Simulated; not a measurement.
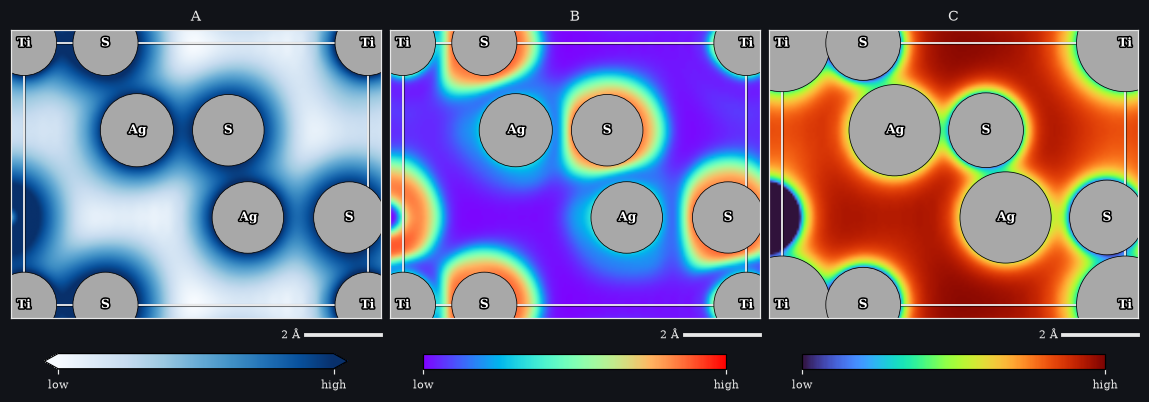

TiAg₂S₃: 3 fields on the (110) plane of the conventional cell, with unlabelled colour scales. Grey discs cover the atomic cores.

Space group P3m1; a cell that goes back to a database of computed crystals (as listed there, or changed since), not necessarily the ambient phase; started from the MnCd2Te3-156 prototype, which need not be the ambient phase; computed without spin polarisation.

The calculation used DFT, PBEsol, plane waves, PAW.

```
CELL_PARAMETERS angstrom
4.03324 0.00000 0.00000
-2.01662 3.49289 0.00000
0.00000 0.00000 9.16698
ATOMIC_POSITIONS crystal
Ti 0.33333 0.66667 0.66528
Ag 0.00000 0.00000 0.99371
Ag 0.66667 0.33333 0.31681
S 0.00000 0.00000 0.25993
S 0.66667 0.33333 0.61209
S 0.33333 0.66667 0.90219
```

Question: Match the panels to the quantities (electron localisation function, electrostatic potential energy of an electron and valence pseudo-density).

Answer: Panel A: valence pseudo-density. Panel B: electron localisation function. Panel C: electrostatic potential energy of an electron (low next to the atoms, rising into the space between them). From the grid: Ag–S (2.39 Å): the density is about 0.55 e/Å³ at the midpoint; the ELF peaks at about 0.85 in the valence shell of S, 0.8 Å from its nucleus, and is about 0.30 at the midpoint.

The PBEsol relaxation behind this (6 atoms in its input) needed 24 s (wall time) on 2 threads of AMD EPYC 7R13 (Zen 3), with a peak memory of 0.58 GiB. The command was `dft run input.yaml --threads 2 --pin off --max-ram 29491MiB --backend cpu --events-out ev --progress --plain --runs-dir out`. The host was shared with other jobs. The program was a development build.
